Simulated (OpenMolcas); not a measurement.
# PNH4 (SMILES N=[PH3]): methods side by side

PNH4: 6 atoms, total charge 0, spin state singlet. As SMILES, `N=[PH3]`. The shape is that of a GFN2-xTB optimisation.

```xyz
6

N     0.6145   -0.7126    0.8681
P    -0.1568    0.2251   -0.0815
H     1.0353   -1.5193    0.4338
H    -1.2997   -0.1796   -0.7813
H     0.4653    0.9308   -1.1183
H    -0.6585    1.2556    0.6793
```

Each level gives the energy change with the P2–H5 bond stretched from 1.400 to 1.750 Å (eV). The values are calculated.

```csv
level,kind,program,value (eV),less FCI/STO-3G,CPU time (all runs)
HF/STO-3G (restricted),Hartree–Fock,OpenMolcas,1.20,+0.71,3.2 s
SVWN5/STO-3G (restricted),LDA,OpenMolcas,0.48,-0.01,9 s
PBE/STO-3G (restricted),GGA,OpenMolcas,0.42,-0.07,11 s
r2SCAN/STO-3G (restricted),meta-GGA,OpenMolcas,0.53,+0.04,13 s
PBE0/STO-3G (restricted),global hybrid,OpenMolcas,0.65,+0.16,10 s
B2PLYP/STO-3G (restricted),double hybrid,OpenMolcas,0.65,+0.16,9.6 s
MP2/STO-3G (restricted),perturbation theory,OpenMolcas,0.74,+0.25,3.3 s
ACPF/STO-3G (restricted),coupled cluster or CI,OpenMolcas,0.47,-0.02,3.5 s
FCI/STO-3G,exact in the basis,OpenMolcas,0.49,0.00,1.8 min
```

FCI/STO-3G is exact within its basis and frozen core, so for wave-function methods in that basis the difference is their error; functionals converge differently with the basis, so for them it is only a difference. The first shape isn't each level's own minimum. The values span 0.42 to 1.20 eV. All rows use very small basis sets, so even the best lies far from the true value. CPU times are rough (shared hosts): they show what a rung costs within a factor of a few.

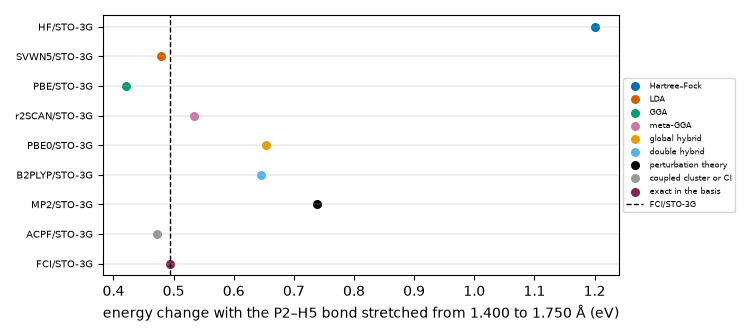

The values of the table, level by level.

Hardware for the timed runs behind this: one thread of Arm Neoverse V1. The machines were shared with other jobs.
